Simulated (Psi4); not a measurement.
Interaction calculation, with input and output: BSiNH8O

- system: BSiNH8O, SMILES O[SiH3].BN
- method: HF/aug-cc-pVDZ, RHF (Psi4 1.11)

The geometry comes from this level: GFN2-xTB.

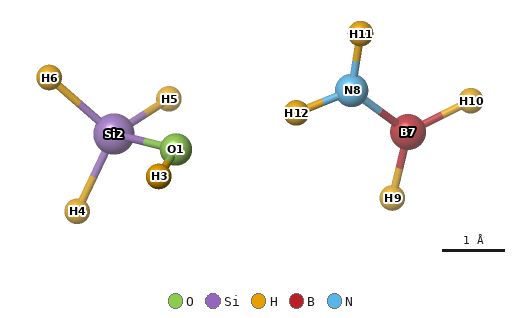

Figure 1. The input geometry (ball-and-stick view, seen at a tilt; atoms are numbered from 1 in the order of the input).

Input file (run.py)
```python
import psi4

psi4.set_memory('1600 MB')
psi4.set_num_threads(1)
psi4.core.set_output_file('psi4.out', False)

molecule = psi4.geometry("""
0 1
O     -0.239530    -1.340140    -0.900310
Si    -0.335320    -0.386300    -2.220650
H     -0.138130    -2.285840    -0.967180
H      0.819430    -0.615300    -3.089720
H     -0.357730     0.936800    -1.617440
H     -1.563310    -0.696940    -2.956920
--
0 1
B      0.837760     1.064360     2.224150
N     -0.237300     0.390680     1.693400
H      1.888270     0.949830     1.716350
H      0.681470     1.734030     3.175060
H     -1.169720     0.442950     2.068880
H     -0.185880    -0.194120     0.874380
units angstrom
symmetry c2v
no_reorient
no_com
""")

psi4.set_options({
    'basis': 'aug-cc-pVDZ',
    'reference': 'rhf',
})

e, wfn = psi4.energy("hf", bsse_type='vmfc', return_wfn=True)
print(f'hf energy: {e:.10f} Eh')
```

Hardware: 1 thread of Intel Xeon @ 2.60GHz (Ice Lake), 24 GiB of memory available, shared host.

Launch command:
```bash
python run.py
```

What the program printed
```
RuntimeError:
Fatal Error: User specified point group (C2v(Z)) is not a subgroup of the highest detected point group (C1). If this is because the symmetry increased, try to start the calculation again from the last geometry, after checking any symmetry-dependent input, such as DOCC.
```

Outcome

```json
{"quantity": "outcome", "value": "refused by the program"}
```

What went wrong

Some settings of this run were drawn to be unusual or wrong (symmetry set to c2v (from c1)). The program refused the input: “Fatal Error: User specified point group (C2v(Z)) is not a subgroup of the highest detected point group (C1). If this is because the symmetry increased, try to start the calculation again from the last geometry, after checking any symmetry-dependent input, such as DOCC.”

Run time: the Psi4 run behind this (12 atoms in its input) lasted 0.99 s of wall time on one thread of Intel Xeon at 2.6 GHz (Ice Lake). The machine was shared with other jobs.
